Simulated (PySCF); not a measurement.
## C₃H₈BBrSi: NMR shielding calculation

- system: C₃H₈BBrSi
- method: GIAO CAM-B3LYP/pcSseg-1 NMR shielding, non-relativistic, IEF-PCM water (PySCF 2.14.0)

The geometry comes from this level: GFN2-xTB. Figures and captions count atoms from 1; the log counts them from 0 in places.

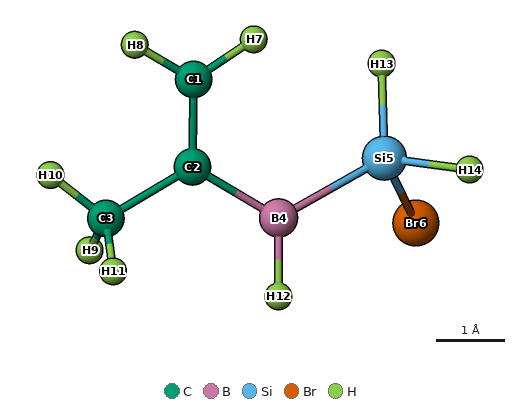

Figure 1. The structure (ball-and-stick view, seen at a tilt; atoms are numbered from 1 in the order of the input).

**The input**
```
{"job": {"kind": "nmr", "xc": "CAM-B3LYP", "basis": "pcSseg-1", "solvent": "water", "pop": false}, "charge": 0, "multiplicity": 1}
C     -1.401140    -0.421411     0.748463
C     -0.659733    -0.227595    -0.350351
C     -1.337822    -0.178338    -1.693954
B      0.883336    -0.126511    -0.289774
Si     1.853195     0.369324     1.328354
Br     3.153450     2.138484     0.818776
H     -0.968723    -0.469884     1.734846
H     -2.470506    -0.566283     0.702048
H     -1.093465     0.754419    -2.200418
H     -2.419392    -0.254006    -1.602133
H     -0.979701    -0.993611    -2.321247
H      1.480770    -0.336871    -1.279709
H      1.151174     0.894304     2.504144
H      2.841392    -0.583122     1.848828
```

The first line tells a small driver script what to run in PySCF; the rest is the geometry in Å.

Machine: 1 CPU thread, shared host.

Launched with:
```bash
OMP_NUM_THREADS=1 python <driver script> task.json out
```

**Output**
```
coarse grid: 54240 points
cycle   1  E = -3007.3413862401  dE = -6.914e-01  |g| = 7.337e-01  |ddm| = 3.312e+00
cycle   2  E = -3007.3634414360  dE = -2.206e-02  |g| = 3.427e-01  |ddm| = 5.707e-01
cycle   3  E = -3007.3758857128  dE = -1.244e-02  |g| = 8.168e-02  |ddm| = 2.544e-01
cycle   4  E = -3007.3771724076  dE = -1.287e-03  |g| = 2.088e-02  |ddm| = 7.329e-02
cycle   5  E = -3007.3772738148  dE = -1.014e-04  |g| = 5.986e-03  |ddm| = 2.076e-02
cycle   6  E = -3007.3772828957  dE = -9.081e-06  |g| = 1.961e-03  |ddm| = 7.291e-03
final grid: 112808 points
cycle   7  E = -3007.3772661947  dE = -1.646e-07  |g| = 1.940e-03  |ddm| = 3.374e-03
cycle   8  E = -3007.3772660038  dE =  1.909e-07  |g| = 2.187e-03  |ddm| = 2.817e-03
cycle   9  E = -3007.3772671778  dE = -1.174e-06  |g| = 1.570e-04  |ddm| = 1.472e-03
cycle  10  E = -3007.3772671846  dE = -6.729e-09  |g| = 3.215e-05  |ddm| = 1.401e-04
cycle  11  E = -3007.3772671854  dE = -8.540e-10  |g| = 1.142e-05  |ddm| = 7.974e-05
```

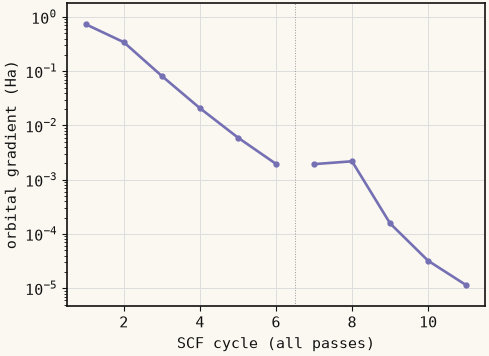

Figure 2. Convergence of the self-consistent field: orbital gradient against the SCF cycle. The dotted line marks the change from a coarse to the final integration grid. The first 6 cycles use a coarse grid, the final grid takes over at cycle 7, and the field converges after 11 cycles in all.

```
converged SCF energy = -3007.3772671854

GIAO shielding tensors (ppm)
atom      isotropic    diamagn.    paramagn.     s11        s22        s33       span
  0 C       26.399     255.457    -229.058    -84.754     21.546    142.406    227.160
  1 C       16.199     258.797    -242.599   -107.476    -23.221    179.294    286.770
  2 C      156.142     245.684     -89.541    133.270    151.602    183.555     50.285
  3 B       10.064     197.679    -187.615    -57.623    -31.942    119.756    177.380
  4 Si     380.750     877.294    -496.544    325.395    379.290    437.564    112.168
  5 Br    2941.295    3124.505    -183.209   2817.223   2981.656   3025.006    207.783
  6 H       25.364      32.700      -7.336     21.988     25.250     28.854      6.866
  7 H       24.766      31.018      -6.252     21.229     25.056     28.014      6.785
  8 H       29.336      29.369      -0.033     25.971     28.233     33.803      7.832
  9 H       29.711      29.502       0.209     25.957     28.963     34.213      8.256
 10 H       29.238      28.851       0.387     25.962     27.514     34.239      8.277
 11 H       23.694      31.261      -7.567     15.187     26.736     29.160     13.973
 12 H       26.516      28.367      -1.851     21.708     25.278     32.562     10.853
 13 H       26.553      27.569      -1.015     22.060     25.468     32.132     10.072
```

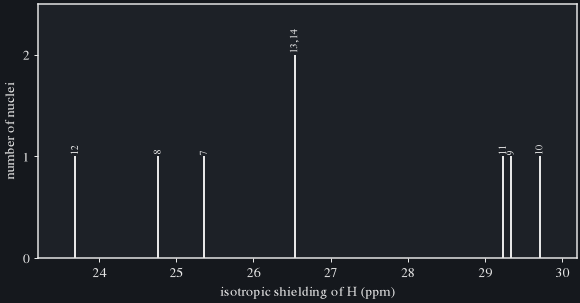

Figure 3. Isotropic shieldings of the hydrogen nuclei in this fixed geometry, labelled by atom number; shielding grows to the right, so chemical shift grows to the left. The least shielded is H12 (23.7 ppm), the most shielded H10 (29.7 ppm).

**Summary**

```tsv
quantity	value
outcome	converged
total energy	−3007.377267 hartree
HOMO	−9.08 eV
LUMO	−1.47 eV
dipole moment	4.48 D
isotropic shielding, C	16.2 to 156.1 ppm
isotropic shielding, B	10.1 ppm
isotropic shielding, Si	380.7 ppm
isotropic shielding, Br	2941.3 ppm
isotropic shielding, H	23.7 to 29.7 ppm
wall time	28 s
peak memory	1.1 GiB
```

**Notes**

Spin–orbit coupling is left out, which matters for the heavy atoms.

Hardware used: one thread of Arm Neoverse V1. The machine was shared with other jobs.
